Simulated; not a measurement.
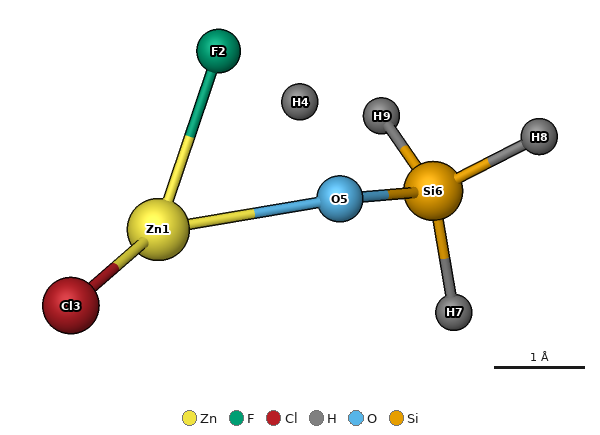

Figure 1. The structure as given in the input (ball-and-stick view, seen at a tilt; atoms are numbered from 1 in the order of the input). Sticks mark near contacts.

Geometry relaxation of ZnSiH$_{4}$ClOF

System: ZnSiH$_{4}$ClOF.
Method: UKS PBE0-D4/def2-SVP.

The input holds or restrains some coordinates. It belongs to a series of runs on one base structure; here: pulled along the bonds that form and break, towards end B. Figures and captions count atoms from 1; the log counts them from 0 in places.

**What the program printed**
```
The last accepted step is kept in [file] (removed where the run ends without a failure and the disk answers)
Engine: dft, aarch64-unknown-linux-gnu
Functional definition: PBE0
  parameter a = 0.25
  parameter kappa = 0.804
  parameter beta = 0.06672455060314922
  exchange = (1 - a)*pbe_x(kappa = kappa, mu = beta*pi^2/3) + a*exact_x
  correlation = pbe_c(beta = beta)
1156 factors; integrals over basis functions are off by at most 6.2e-4 eV
mean field evaluation 1: about -73609.1729 eV, gradient 4.2e1 eV
mean field evaluation 2: about -73592.8099 eV, gradient 7.7e1 eV
mean field evaluation 4: about -73615.2496 eV, gradient 4.8e0 eV
mean field evaluation 8: about -73615.3809 eV, gradient 2.1e-1 eV
mean field evaluation 16: about -73615.3810 eV, gradient 4.2e-5 eV
mean field -73615.38096133 eV, -2705.3153520314 hartree, gradient 4.2e-5 eV, S^2 0.000000; 0 other end points of the search recorded, 0 dependent functions left out
the calculation of the forces begins
reference -73615.38100085 eV, -2705.3153534837 hartree; 41, 41 occupied and 74, 74 virtual orbitals, 1156 factors
relax step   1: F+E_penalty+E_count = -73615.53866790 eV  Δ(F+E_penalty+E_count) = +0.000e0 eV  max|allowed force component| = 3.329e0 eV/Å  E_restraint = 31.89010636 eV  max|allowed force component, restraints' pulls added| = 3.333e1 eV/Å  Δτ_max = 0.0000 Å  (29 SCF iters, accepted)
  distance Zn 0 - O 4 = 2.1943 Å
  distance H 3 - F 1 = 1.2032 Å
  distance Zn 0 - F 1 = 2.1263 Å
  distance H 3 - O 4 = 1.2730 Å
these checks for a lower state are left out or cut short: starts, cluster_reference, orbital_swaps, neighbouring_geometries, increment
1156 factors; integrals over basis functions are off by at most 6.3e-4 eV
mean field -73615.20906518 eV, -2705.3090349643 hartree, gradient 1.7e-5 eV, S^2 0.000000; 0 other end points of the search recorded, 0 dependent functions left out
[... from here on the field's lines of each further geometry are left out, up to the last ...]
relax step   2: F+E_penalty+E_count = -73615.36660625 eV  Δ(F+E_penalty+E_count) = +1.721e-1 eV  max|allowed force component| = 3.087e0 eV/Å  E_restraint = 14.20812401 eV  max|allowed force component, restraints' pulls added| = 2.316e1 eV/Å  Δτ_max = 0.1926 Å  (37 SCF iters, accepted)
relax step   3: F+E_penalty+E_count = -73615.41731547 eV  Δ(F+E_penalty+E_count) = -5.071e-2 eV  max|allowed force component| = 2.646e0 eV/Å  E_restraint = 4.38185794 eV  max|allowed force component, restraints' pulls added| = 9.124e0 eV/Å  Δτ_max = 0.1947 Å  (33 SCF iters, accepted)
relax step   4: F+E_penalty+E_count = -73615.45027983 eV  Δ(F+E_penalty+E_count) = -3.296e-2 eV  max|allowed force component| = 2.849e0 eV/Å  E_restraint = 0.19803021 eV  max|allowed force component, restraints' pulls added| = 3.754e0 eV/Å  Δτ_max = 0.1943 Å  (32 SCF iters, accepted)
relax step   5: F+E_penalty+E_count = -73615.73665483 eV  Δ(F+E_penalty+E_count) = -2.864e-1 eV  max|allowed force component| = 1.253e0 eV/Å  E_restraint = 0.10466237 eV  max|allowed force component, restraints' pulls added| = 2.707e0 eV/Å  Δτ_max = 0.1938 Å  (32 SCF iters, accepted)
relax step   6: F+E_penalty+E_count = -73615.86898115 eV  Δ(F+E_penalty+E_count) = -1.323e-1 eV  max|allowed force component| = 1.157e0 eV/Å  E_restraint = 0.04937220 eV  max|allowed force component, restraints' pulls added| = 1.946e-1 eV/Å  Δτ_max = 0.1996 Å  (31 SCF iters, accepted)
relax step   7: F+E_penalty+E_count = -73615.89542755 eV  Δ(F+E_penalty+E_count) = -2.645e-2 eV  max|allowed force component| = 1.223e0 eV/Å  E_restraint = 0.04507093 eV  max|allowed force component, restraints' pulls added| = 1.973e-1 eV/Å  Δτ_max = 0.1054 Å  (30 SCF iters, accepted)
relax step   8: F+E_penalty+E_count = -73615.93111516 eV  Δ(F+E_penalty+E_count) = -3.569e-2 eV  max|allowed force component| = 1.247e0 eV/Å  E_restraint = 0.04554432 eV  max|allowed force component, restraints' pulls added| = 9.220e-2 eV/Å  Δτ_max = 0.1707 Å  (31 SCF iters, accepted)
relax step   9: F+E_penalty+E_count = -73615.88369634 eV  Δ(F+E_penalty+E_count) = +4.742e-2 eV  max|allowed force component| = 2.175e0 eV/Å  E_restraint = 0.15538690 eV  max|allowed force component, restraints' pulls added| = 4.496e0 eV/Å  Δτ_max = 0.1961 Å  (31 SCF iters, rejected (line search))
relax step  10: F+E_penalty+E_count = -73615.94777479 eV  Δ(F+E_penalty+E_count) = -1.666e-2 eV  max|allowed force component| = 1.143e0 eV/Å  E_restraint = 0.05893593 eV  max|allowed force component, restraints' pulls added| = 1.038e0 eV/Å  Δτ_max = 0.0965 Å  (31 SCF iters, accepted)
relax step  11: F+E_penalty+E_count = -73615.95997360 eV  Δ(F+E_penalty+E_count) = -1.220e-2 eV  max|allowed force component| = 1.185e0 eV/Å  E_restraint = 0.04808435 eV  max|allowed force component, restraints' pulls added| = 4.413e-1 eV/Å  Δτ_max = 0.1000 Å  (31 SCF iters, accepted)
the calculation of the forces begins
reference -73615.81751289 eV, -2705.3313950056 hartree; 41, 41 occupied and 74, 74 virtual orbitals, 1156 factors
relax step  12: F+E_penalty+E_count = -73615.96807623 eV  Δ(F+E_penalty+E_count) = -8.103e-3 eV  max|allowed force component| = 1.224e0 eV/Å  E_restraint = 0.03918653 eV  max|allowed force component, restraints' pulls added| = 7.729e-2 eV/Å  Δτ_max = 0.1452 Å  (32 SCF iters, accepted)
  distance Zn 0 - O 4 = 1.8418 Å
  distance H 3 - F 1 = 0.9114 Å
  distance Zn 0 - F 1 = 3.0808 Å
  distance H 3 - O 4 = 2.2608 Å
1156 factors; integrals over basis functions are off by at most 7.0e-4 eV
mean field evaluation 96: about -73615.8175 eV, gradient 8.1e-6 eV
```

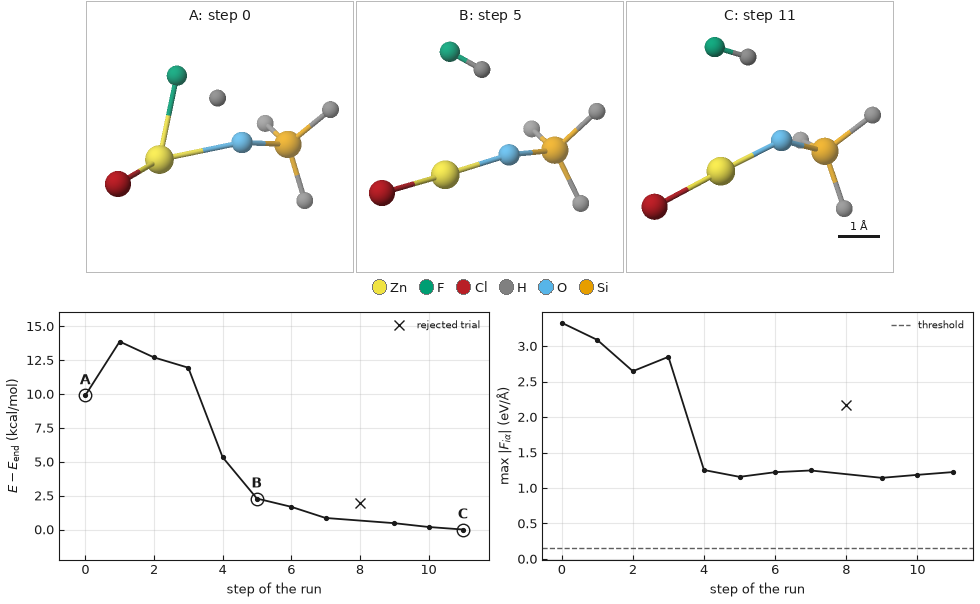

Figure 2. Frames of the restrained relaxation (ball-and-stick view, seen at a tilt) above the curves, on which the letters mark them (the first geometry is step 0 here and step 1 in the log).

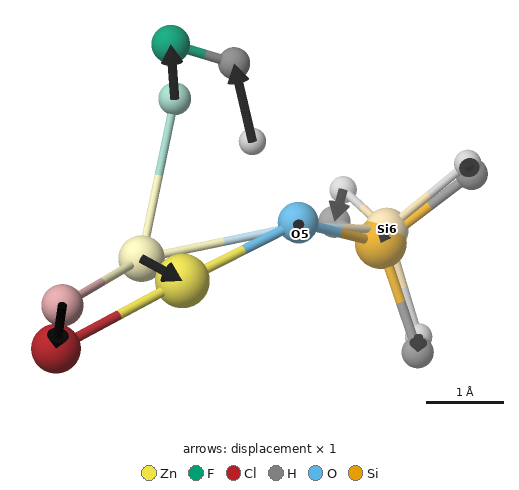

Figure 3. Start (faint) and end (solid) with the displacements as black arrows, at true length (ball-and-stick view, seen at a tilt). The two geometries are laid on each other by the best rigid fit. The atom that moves furthest after the best rigid fit is H4 (1.08 Å). Largest moves by element: H 1.08 Å, Cl 0.80 Å, F 0.75 Å, Zn 0.63 Å, Si 0.19 Å, O 0.11 Å. Among the contacts that change: Zn1–F2 2.126 → 3.081 Å, Zn1–O5 2.194 → 1.842 Å, F2–H4 1.203 → 0.911 Å, Si6–H7 1.461 → 1.499 Å. New bonds form: F2–H4 (1.20 → 0.91 Å). Among the angles that change: Cl3–Zn1–O5 140.5° → 176.4°, Zn1–O5–Si6 150.2° → 139.7°, O5–Si6–H8 103.3° → 109.3°. Over 11 geometry steps the energy falls by 9.90 kcal/mol. The largest force component goes from 3.3 to 1.2 eV/Å. The line search rejected the trial step at point 8 (counted from 0) and went back. (Atoms are counted from 1 in the order of the input.)

```
mean field -73615.81747545 eV, -2705.3313936296 hartree, gradient 8.1e-6 eV, S^2 0.000000; 1 other end points of the search recorded, 0 dependent functions left out
the calculation of the forces begins
reference -73615.81751289 eV, -2705.3313950056 hartree; 41, 41 occupied and 74, 74 virtual orbitals, 1156 factors
Total energy: -73615.96811368 eV, -2705.3369294822 hartree
Atom 0 at    -1.592438     0.310503    -0.908755 Å, force     1.224348    -0.070597     0.385661 eV/Å
Atom 1 at     0.679690    -0.876178    -2.617797 Å, force    -0.583882    -0.231055    -0.650923 eV/Å
Atom 2 at    -3.423020     0.390151    -1.922996 Å, force     0.047064    -0.005682     0.060175 eV/Å
Atom 3 at     1.046267    -0.547550    -1.850812 Å, force     0.267488     0.450293     1.021125 eV/Å
Atom 4 at     0.031978     0.352128    -0.041678 Å, force    -0.863244    -0.177647    -0.787672 eV/Å
Atom 5 at     0.657724     0.139863     1.471004 Å, force    -0.077289     0.028445    -0.018844 eV/Å
Atom 6 at    -0.129883     0.897658     2.496265 Å, force    -0.001976    -0.000053     0.022083 eV/Å
Atom 7 at     2.067214     0.636530     1.495732 Å, force    -0.003201    -0.004253    -0.013581 eV/Å
Atom 8 at     0.662369    -1.303306     1.879037 Å, force    -0.009309     0.010550    -0.018025 eV/Å
Dipole moment:     0.087611     0.095501     0.344560 e Å
```

**Trajectory as extended XYZ (Å, eV, eV/Å), 12 frames, from step=1 to step=12**
```
9
Properties=species:S:1:pos:R:3:forces:R:3 step=1 energy=-73615.53867
Zn   -1.6960   -0.2087   -1.2233    3.1501   0.2228   0.5039
F     0.1730   -0.7880   -2.0554   -0.6730   0.5565   1.6598
Cl   -3.0259    0.6755   -2.5335   -0.8245   0.1791  -0.2324
H     0.4399   -0.2756   -1.0000   -0.7369   0.2296  -0.0970
O     0.0151    0.3012    0.0523   -1.8565  -1.0644  -3.3286
Si    0.8526    0.1060    1.4282    0.1645   0.0453   0.1463
H     0.0810    0.7196    2.5063   -0.1470   0.2135   0.6458
H     2.1140    0.7964    1.1561    0.6881   0.1783   0.3353
H     1.0462   -1.3266    1.6693    0.2351  -0.5607   0.3669
9
Properties=species:S:1:pos:R:3:forces:R:3 step=2 energy=-73615.36661
Zn   -1.7747   -0.1280   -1.0872    3.0872   0.6659   1.0884
F     0.3531   -0.8337   -2.1056   -0.4285   1.1968   2.6331
Cl   -3.0377    0.6785   -2.5329   -0.4672  -0.0701  -0.0958
H     0.4863   -0.3589   -1.1673   -0.4753  -0.6142  -1.6676
O    -0.1182    0.3421    0.1170   -1.7532  -1.1901  -2.8228
Si    0.8426    0.1109    1.4269   -0.6645   0.1032  -0.3582
H     0.0814    0.7217    2.5172    0.0599   0.1772   0.8391
H     2.1191    0.7981    1.1589    0.4164   0.0952   0.1494
H     1.0480   -1.3308    1.6729    0.2253  -0.3638   0.2344
9
Properties=species:S:1:pos:R:3:forces:R:3 step=3 energy=-73615.41731
Zn   -1.8351   -0.0545   -0.9675    2.6463   0.9487   1.1008
F     0.4790   -0.8624   -2.1383   -0.5379  -0.4954  -0.7328
Cl   -3.0395    0.6747   -2.5322   -0.1973  -0.2496   0.1547
H     0.5653   -0.4425   -1.3243    0.0794   0.8262   1.2104
O    -0.2519    0.3834    0.1816   -1.2413  -1.2283  -2.0721
Si    0.8266    0.1134    1.4185   -1.3070   0.2802  -0.5980
H     0.0846    0.7231    2.5293    0.2496   0.1192   0.8864
H     2.1206    0.7983    1.1587    0.1383   0.0039  -0.0166
H     1.0505   -1.3337    1.6742    0.1699  -0.2050   0.0672
9
Properties=species:S:1:pos:R:3:forces:R:3 step=4 energy=-73615.45028
Zn   -1.8866    0.0506   -0.8420    1.6667   0.7900   0.3302
F     0.5953   -0.9222   -2.2168   -0.6248  -1.4811  -2.5524
Cl   -3.0437    0.6590   -2.5138   -0.0529  -0.3131   0.3848
H     0.7021   -0.5050   -1.4474    0.3128   1.7054   2.8485
O    -0.3931    0.4073    0.2283   -0.0927  -1.0282  -0.9841
Si    0.7712    0.1226    1.4026   -1.1827   0.3218  -0.3571
H     0.1027    0.7284    2.5738    0.3050   0.0318   0.6290
H     2.1006    0.7885    1.1482   -0.2869  -0.0627  -0.1764
H     1.0514   -1.3294    1.6672   -0.0445   0.0360  -0.1226
9
Properties=species:S:1:pos:R:3:forces:R:3 step=5 energy=-73615.73666
Zn   -1.8431    0.1587   -0.8625    1.2532   0.4015   0.2719
F     0.6416   -1.0663   -2.2445    0.0083   1.0746   1.1050
Cl   -3.1375    0.6159   -2.4722    0.0341  -0.2118   0.3462
H     0.8090   -0.4079   -1.5768   -0.3011  -0.8624  -0.7430
O    -0.3593    0.3948    0.1979   -0.2865  -0.5415  -0.4258
Si    0.7035    0.1292    1.4603   -0.4388   0.1292  -0.7596
H     0.1476    0.7368    2.7073    0.0781  -0.0843   0.0858
H     2.0264    0.7660    1.1291   -0.1718   0.0372   0.0461
H     1.0117   -1.3275    1.6613   -0.1755   0.0574   0.0735
9
Properties=species:S:1:pos:R:3:forces:R:3 step=6 energy=-73615.86898
Zn   -1.7542    0.2664   -0.9214    1.1572   0.0998   0.5386
F     0.6932   -1.0504   -2.2512   -0.4047  -0.4689  -0.4945
Cl   -3.2675    0.5177   -2.3569    0.0527  -0.0832   0.1812
H     0.8548   -0.3950   -1.6380    0.1545   0.6704   0.8490
O    -0.2714    0.4054    0.1497   -0.8609  -0.2213  -1.0228
Si    0.6920    0.1234    1.4543   -0.1165   0.0345  -0.1946
H     0.1310    0.7409    2.6946   -0.0093  -0.0008   0.0436
H     2.0276    0.7293    1.1689    0.0602   0.0148   0.0653
H     0.8942   -1.3379    1.7001   -0.0333  -0.0453   0.0343
9
Properties=species:S:1:pos:R:3:forces:R:3 step=7 energy=-73615.89543
Zn   -1.7421    0.2960   -0.9421    1.2226   0.0162   0.5943
F     0.7064   -1.0313   -2.2596   -0.4964  -0.5830  -0.6777
Cl   -3.3412    0.5031   -2.2829    0.0420  -0.0549   0.1224
H     0.9422   -0.4178   -1.6319    0.1948   0.7755   0.9826
O    -0.2414    0.4006    0.1097   -0.8555  -0.1495  -0.9830
Si    0.6831    0.1233    1.4420   -0.1319   0.0087  -0.1459
H     0.0998    0.7531    2.6668   -0.0127   0.0050   0.0283
H     2.0335    0.7119    1.1930    0.0609   0.0164   0.0501
H     0.8596   -1.3391    1.7051   -0.0238  -0.0344   0.0290
9
Properties=species:S:1:pos:R:3:forces:R:3 step=8 energy=-73615.93111
Zn   -1.6948    0.3451   -0.9683    1.2470  -0.0523   0.6380
F     0.7188   -1.0162   -2.3155   -0.5260  -0.4347  -0.6594
Cl   -3.4243    0.4646   -2.1389    0.0142  -0.0214   0.0347
H     1.0235   -0.4936   -1.6351    0.1842   0.6508   0.9314
O    -0.1658    0.4380    0.0444   -0.8285  -0.1339  -0.9865
Si    0.6708    0.1351    1.4263   -0.0617   0.0119  -0.0035
H     0.0178    0.7556    2.6236    0.0044  -0.0099  -0.0024
H     2.0476    0.7071    1.2825   -0.0172  -0.0120   0.0303
H     0.8062   -1.3359    1.6809   -0.0163   0.0014   0.0172
9
Properties=species:S:1:pos:R:3:forces:R:3 step=9 energy=-73615.88370 accepted=F
Zn   -1.6380    0.3800   -0.9810    1.1122  -0.0641   0.4814
F     0.7145   -0.9156   -2.4838    0.6393   0.6757   2.1746
Cl   -3.4835    0.4076   -1.9928    0.2091  -0.0027   0.1086
H     1.0764   -0.6563   -1.6177   -1.0355  -0.3920  -1.9028
O    -0.0691    0.4717   -0.0190   -0.7497  -0.2654  -0.7936
Si    0.6616    0.1553    1.4256   -0.0231   0.0954   0.0281
H    -0.0718    0.7810    2.5791    0.0473  -0.0233  -0.0753
H     2.0671    0.6972    1.3970   -0.1913  -0.0617  -0.0003
H     0.7427   -1.3210    1.6926   -0.0082   0.0381  -0.0207
9
Properties=species:S:1:pos:R:3:forces:R:3 step=10 energy=-73615.94777
Zn   -1.6650    0.3686   -0.9750    1.1431  -0.0704   0.5355
F     0.7190   -0.9636   -2.3964   -0.2310   0.0594   0.0281
Cl   -3.4617    0.4305   -2.0602    0.1362  -0.0095   0.0886
H     1.0589   -0.5732   -1.6297   -0.1369   0.1843   0.2326
O    -0.1146    0.4554    0.0092   -0.8037  -0.1760  -0.9302
Si    0.6652    0.1444    1.4232   -0.0228   0.0357   0.0791
H    -0.0269    0.7689    2.5988    0.0155  -0.0069  -0.0336
H     2.0585    0.6985    1.3406   -0.0937  -0.0405   0.0128
H     0.7665   -1.3295    1.6896   -0.0068   0.0240  -0.0128
9
Properties=species:S:1:pos:R:3:forces:R:3 step=11 energy=-73615.95997
Zn   -1.6342    0.3492   -0.9541    1.1852  -0.0851   0.5127
F     0.7068   -0.9368   -2.4886   -0.4163  -0.1199  -0.3484
Cl   -3.4432    0.4108   -2.0103    0.0776  -0.0029   0.0578
H     1.0482   -0.5553   -1.7275    0.0734   0.3556   0.6691
O    -0.0582    0.4120   -0.0080   -0.8722  -0.1320  -0.9050
Si    0.6583    0.1454    1.4498    0.0248  -0.0187   0.0170
H    -0.0617    0.8220    2.5786   -0.0033   0.0009  -0.0446
H     2.0606    0.6723    1.3930   -0.0605  -0.0198   0.0315
H     0.7232   -1.3198    1.7672   -0.0087   0.0220   0.0099
9
Properties=species:S:1:pos:R:3:forces:R:3 step=12 energy=-73615.96808
Zn   -1.5924    0.3105   -0.9088    1.2243  -0.0706   0.3857
F     0.6797   -0.8762   -2.6178   -0.5839  -0.2311  -0.6509
Cl   -3.4230    0.3902   -1.9230    0.0471  -0.0057   0.0602
H     1.0463   -0.5475   -1.8508    0.2675   0.4503   1.0211
O     0.0320    0.3521   -0.0417   -0.8632  -0.1776  -0.7877
Si    0.6577    0.1399    1.4710   -0.0773   0.0284  -0.0188
H    -0.1299    0.8977    2.4963   -0.0020  -0.0001   0.0221
H     2.0672    0.6365    1.4957   -0.0032  -0.0043  -0.0136
H     0.6624   -1.3033    1.8790   -0.0093   0.0106  -0.0180
```

This output came from the following input.

**Input file**
```yaml
crystal:
  periodic: [false, false, false]
  atoms:
    - { symbol: Zn, position_ang: [-1.696, -0.2087, -1.2233] }
    - { symbol: F, position_ang: [0.173, -0.788, -2.0554] }
    - { symbol: Cl, position_ang: [-3.0259, 0.6755, -2.5335] }
    - { symbol: H, position_ang: [0.4399, -0.2756, -1.0] }
    - { symbol: O, position_ang: [0.0151, 0.3012, 0.0523] }
    - { symbol: Si, position_ang: [0.8526, 0.106, 1.4282] }
    - { symbol: H, position_ang: [0.081, 0.7196, 2.5063] }
    - { symbol: H, position_ang: [2.114, 0.7964, 1.1561] }
    - { symbol: H, position_ang: [1.0462, -1.3266, 1.6693] }
magnetization:
  spin_polarized: true
basis:
  gaussian: { orbitals: def2-SVP }
hamiltonian:
  xc: pbe0
  dispersion: d4
relax:
  f_tol: 0.15
  max_steps: 25
  restrain:
    - { distance: [0, 4], at: 1.88, k: 30.0 }
    - { distance: [3, 1], at: 0.88, k: 30.0 }
    - { distance: [0, 1], at: 3.09, k: 30.0 }
    - { distance: [3, 4], at: 2.27, k: 30.0 }
```

Launch command:
```bash
dft run input.yaml --threads 4 --pin off --max-ram 5120MiB --backend cpu --events-out ev --progress --plain --runs-dir out
```

**Key numbers**

| quantity | value |
| --- | --- |
| outcome | converged under the restraints of the input |
| total energy | −73615.9681 eV |
| mean-field energy | −73615.8175 eV |
| largest force (length of the vector) at the end, held atoms and coordinates included | 1.286 eV/Å |
| hardware | 4 threads of Arm Neoverse N1, 16 GiB of memory available, shared host |
| wall time | 73 s (CPU time 4.6 min) |
| peak memory | 0.44 GiB |
